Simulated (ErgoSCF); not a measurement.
# UKT1/pcseg-1 run of CH2BN− (SMILES [BH2-]C#N)

Aim: the energy change on altering one bond length of CH2BN− at UKT1/pcseg-1, from 2 runs. 

The calculation is run with ErgoSCF 3.8.

7 further runs of the same task are left out: 6 that didn't finish, 1 set aside as unsound or not needed.

## Step 1: Starting point

CH2BN−: 5 atoms, total charge -1, spin state doublet. As SMILES, `[BH2-]C#N`. The coordinates come from a GFN2-xTB relaxation.

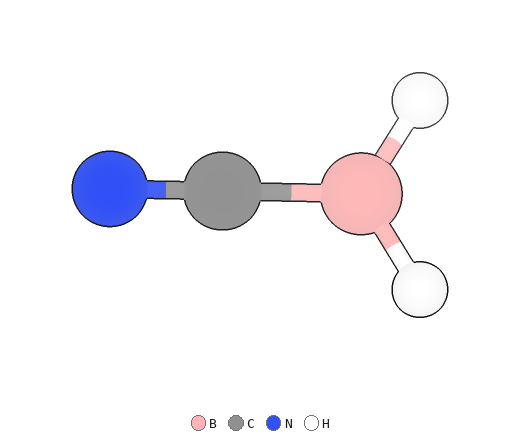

The structure, seen from a chosen angle (boron pink, carbon grey, nitrogen blue, hydrogen white).

## Step 2: A single-point energy at UKT1/pcseg-1

input.ego reads:

```
# CH2BN, KT1
set_nthreads(1)
molecule_inline
B     -0.90567014     0.38042077    -0.46570411
C      1.39860520    -0.58751585     0.72028801
N      3.26805457    -1.37485134     1.68187515
H     -1.68068462    -0.51349528    -2.42064468
H     -2.08028611     2.09544171     0.48418563
EOF
scf.output_mulliken_pop = 1
scf.use_diagonalization = 1
XC.type = "GC2"
tmpdir = "."
basis = "pcseg-1"
charge = -1
scf.convergence_threshold = 1e-06
scf.max_number_of_iterations = 100
spin_polarization = 1
run "KT1"
```

The basis set pcseg-1 is read from a file made from the Basis Set Exchange's data (not shown).

The run is started by

```console
$ ergo input.ego
```

The log of the run (excerpt; [...] marks lines left out):

```text
[...]
INDF Weighted mixed functional:
[...]
INSC Energy   1 =        -43.99054082260
[...]
INDE E_LUMO =          0.11409807935
[...]
INSC Energy  27 =       -120.45765047927  ( diff     -0.000000000928367 )
[...]
RESC CONVERGED after  27 iterations.
RESC FINAL ENERGY:       -120.45765047927
RESC FINAL <S2> =          0.75411624792
[...]
INSC SCF: dipole_moment_x [atomic units] =      -0.87092195
INSC SCF: dipole_moment_y [atomic units] =       0.36660965
INSC SCF: dipole_moment_z [atomic units] =      -0.44859727
[...]
```

It took 26 s on 1 thread of Intel Xeon at 2.50GHz (Skylake/Cascade Lake), shared host.

## Step 3: The distorted shape at the same level

input.ego reads:

```
set_nthreads(1)
scf.max_number_of_iterations = 100
scf.output_mulliken_pop = 1
basis = "pcseg-1"
charge = -1
tmpdir = "."
scf.use_diagonalization = 1
XC.type = "GC2"
scf.convergence_threshold = 1e-06
spin_polarization = 1
molecule_inline
B  -2.05780593 0.86438719 -1.05869827
C  1.39860520 -0.58751585 0.72028801
N  3.26805457 -1.37485134 1.68187515
H  -2.83282040 -0.02952886 -3.01363885
H  -3.23242189 2.57940813 -0.10880854
EOF
run "KT1"
```

The basis set pcseg-1 is read from a file made from the Basis Set Exchange's data (not shown).

The run is started by

```console
$ ergo input.ego
```

The log of the run (excerpt; [...] marks lines left out):

```text
[...]
INDF Weighted mixed functional:
[...]
INSC Energy   1 =        -43.39018576278
[...]
INDE E_LUMO =          0.11303756983
[...]
INSC Energy  20 =       -120.38498407826  ( diff     -0.000000000656826 )
[...]
RESC CONVERGED after  20 iterations.
RESC FINAL ENERGY:       -120.38498407826
RESC FINAL <S2> =          0.75414442850
[...]
INSC SCF: dipole_moment_x [atomic units] =      -0.40087574
INSC SCF: dipole_moment_y [atomic units] =       0.16938157
INSC SCF: dipole_moment_z [atomic units] =      -0.20688095
[...]
```

Wall time 19 s (1 thread of Intel Xeon at 2.50GHz (Skylake/Cascade Lake), shared host).

## Step 4: Results

At UKT1/pcseg-1:

```
                                                         quantity          value
                                        first shape: total energy  -120.45765 Eh
                                                first shape: ⟨S²⟩          0.754
                                    distorted shape: total energy  -120.38498 Eh
                                            distorted shape: ⟨S²⟩          0.754
energy change with the B1–C2 bond stretched from 1.464 to 2.196 Å       1.977 eV
```

In words: With the B1–C2 bond stretched from 1.464 to 2.196 Å the energy rises by 1.98 eV (46 kcal/mol). The first shape isn't relaxed at this level, so the change isn't measured from a minimum. Mulliken charges (first shape) run from -0.36 on N3 to -0.10 on C2. Mulliken charges (distorted shape) run from -0.35 on N3 to -0.07 on H4; they depend strongly on the basis.
